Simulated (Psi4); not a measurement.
Single-point calculation of AlH2O

The run: single-point calculation of AlH2O, multiplicity 2. Method and program: CCSD(T)/def2-SVP, UHF (Psi4 1.11).

The run did not end well.

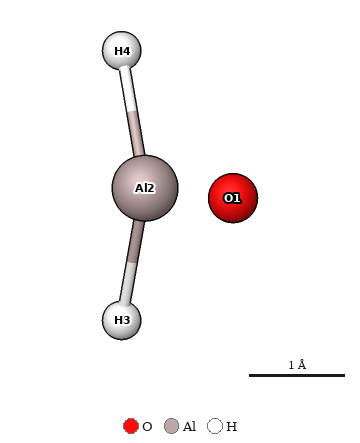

Fig. 1: The structure (ball-and-stick view, seen at an oblique angle; atoms are numbered from 1 in the order of the input). Sticks mark near contacts. Bond lengths as drawn: Al–H 1.58 Å.

**The input (input.in)**
```
memory 1.6 GB

molecule system {
  0 2
  O      0.088250    -1.299393     2.142288
  Al     0.011300     0.029900    -0.080400
  H     -1.149600    -0.360800    -1.076000
  H      1.131100     1.126800    -0.265300
  symmetry c1
}

set {
  basis def2-SVP
  reference uhf
  num_frozen_docc 6
  scf_type pk
}

set reference uhf
set stability_analysis follow
set max_attempts 5
energy("scf")
set stability_analysis none
set guess read
set guess_mix false

result = energy("ccsd(t)")
```

Launched with:
```bash
psi4 -i input.in -o input.out -n 1
```

**The program's output**
```
Psi4 1.11 release

   => Loading Basis Set <=

    Name: DEF2-SVP
    Role: ORBITAL
    Keyword: BASIS

         ---------------------------------------------------------
                                   SCF
                              UHF Reference
                        1 Threads,   1525 MiB Core
         ---------------------------------------------------------

  ==> Geometry <==

    Molecular point group: c1
    Full point group: C1

    Geometry (in Angstrom), charge = 0, multiplicity = 2:

       Center              X                  Y                   Z               Mass
    ------------   -----------------  -----------------  -----------------  -----------------
         O            0.050514537192    -0.872541691801     1.458954702805    15.994914619570
         AL          -0.026435462808     0.456751308199    -0.763733297195    26.981538530000
         H           -1.187335462808     0.066051308199    -1.759333297195     1.007825032230
         H            1.093364537192     1.553651308199    -0.948633297195     1.007825032230

  Running in c1 symmetry.

  Rotational constants: A =      4.14450  B =      0.23197  C =      0.21967 [cm^-1]
  Rotational constants: A = 124248.94041  B =   6954.28082  C =   6585.67691 [MHz]
  Nuclear repulsion =   32.512790823602387

  Charge       = 0
  Multiplicity = 2
  Electrons    = 23
  Nalpha       = 12
  Nbeta        = 11

  ==> Algorithm <==

  SCF Algorithm Type is PK.
  DIIS enabled.
  MOM disabled.
  Fractional occupation disabled.
  Guess Type is SAD.
  Energy threshold   = 1.00e-06
  Density threshold  = 1.00e-06
  Integral threshold = 1.00e-12

  ==> Primary Basis <==

  Basis Set: DEF2-SVP
    Blend: DEF2-SVP
    Number of shells: 20
    Number of basis functions: 42
    Number of Cartesian functions: 44
    Spherical Harmonics?: true
    Max angular momentum: 2

  ==> Integral Setup <==

  Using in-core PK algorithm.
   Calculation information:
      Number of atoms:                   4
      Number of AO shells:              20
      Number of primitives:             40
      Number of atomic orbitals:        44
      Number of basis functions:        42

      Integral cutoff                 1.00e-12
      Number of threads:                 1

  Performing in-core PK
  Using 816312 doubles for integral storage.
  We computed 20893 shell quartets total.
  Whereas there are 22155 unique shell quartets.

  ==> DiskJK: Disk-Based J/K Matrices <==

    J tasked:                  Yes
    K tasked:                  Yes
    wK tasked:                  No
    Memory [MiB]:             1144
    Schwarz Cutoff:          1E-12

  Minimum eigenvalue in the overlap matrix is 5.1192549202E-02.
  Reciprocal condition number of the overlap matrix is 1.5135433930E-02.
    Using symmetric orthogonalization.

  ==> Pre-Iterations <==

  SCF Guess: Superposition of Atomic Densities via on-the-fly atomic UHF (no occupation information).

   -------------------------
    Irrep   Nso     Nmo
   -------------------------
     A         42      42
   -------------------------
    Total      42      42
   -------------------------

  ==> Iterations <==

                        Total Energy        Delta E     RMS |[F,P]|

   @UHF iter SAD:  -316.28817569106837   -3.16288e+02   0.00000e+00
   @UHF iter   1:  -317.05105491432255   -7.62879e-01   1.83620e-02 ADIIS/DIIS
   @UHF iter   2:  -312.44403590590633    4.60702e+00   4.65803e-02 ADIIS/DIIS
   @UHF iter   3:  -317.60819260555769   -5.16416e+00   5.49937e-03 ADIIS/DIIS
   @UHF iter   4:  -317.66051950998980   -5.23269e-02   1.90669e-03 ADIIS/DIIS
   @UHF iter   5:  -317.66897973138612   -8.46022e-03   6.15781e-04 ADIIS/DIIS
   @UHF iter   6:  -317.67002642008958   -1.04669e-03   3.88894e-04 ADIIS/DIIS
   @UHF iter   7:  -317.67120806470996   -1.18164e-03   3.67284e-04 ADIIS/DIIS
   @UHF iter   8:  -317.67140394639671   -1.95882e-04   3.70342e-04 ADIIS/DIIS
   @UHF iter   9:  -317.66622697778570    5.17697e-03   6.60868e-04 ADIIS/DIIS
[... 81 lines of further cycles ...]
   @UHF iter  91:  -317.66237847373168    7.76161e-05   3.76661e-04 ADIIS/DIIS
   @UHF iter  92:  -317.66211846325541    2.60010e-04   4.06441e-04 ADIIS/DIIS
   @UHF iter  93:  -317.66457738739604   -2.45892e-03   3.95214e-04 ADIIS/DIIS
   @UHF iter  94:  -317.66471918697113   -1.41800e-04   3.07338e-04 ADIIS/DIIS
   @UHF iter  95:  -317.66491534755147   -1.96161e-04   3.09414e-04 ADIIS/DIIS
   @UHF iter  96:  -317.66348964427056    1.42570e-03   2.43087e-04 ADIIS/DIIS
   @UHF iter  97:  -317.66325263167266    2.37013e-04   2.54913e-04 ADIIS/DIIS
   @UHF iter  98:  -317.66323604341562    1.65883e-05   2.56332e-04 ADIIS/DIIS
   @UHF iter  99:  -317.66331077027502   -7.47269e-05   2.71966e-04 ADIIS/DIIS
   @UHF iter 100:  -317.66502130853723   -1.71054e-03   1.88144e-04 ADIIS/DIIS

PsiException: Could not converge SCF iterations in 100 iterations.

  Failed to converge.

psi4.driver.p4util.exceptions.SCFConvergenceError: Could not converge SCF iterations in 100 iterations.

Printing out the relevant lines from the Psithon --> Python processed input file:
    core.set_global_option("NUM_FROZEN_DOCC", 6)
    core.set_global_option("SCF_TYPE", "pk")
    core.set_global_option("REFERENCE", "uhf")
    core.set_global_option("STABILITY_ANALYSIS", "follow")
    core.set_global_option("MAX_ATTEMPTS", 5)
--> energy("scf")
    core.set_global_option("STABILITY_ANALYSIS", "none")
    core.set_global_option("GUESS", "read")
    core.set_global_option("GUESS_MIX", "false")
    result = energy("ccsd(t)")

!-------------------------------------------------------!
!                                                       !
!  Could not converge SCF iterations in 100 iterations. !
!                                                       !
!-------------------------------------------------------!

    Psi4 run time: 0:00:03.19
```

**What the run reported**

```json
{"quantity": "outcome", "value": "not converged"}
{"quantity": "hardware", "value": "1 thread of Intel Xeon @ 2.50GHz (Skylake/Cascade Lake), 176 GiB of memory available, shared host"}
{"quantity": "wall time", "value": "5.1 s"}
{"quantity": "peak memory", "value": "0.19 GiB"}
```

The run did not converge: “Could not converge SCF iterations in 100 iterations.” Its last values are not results.
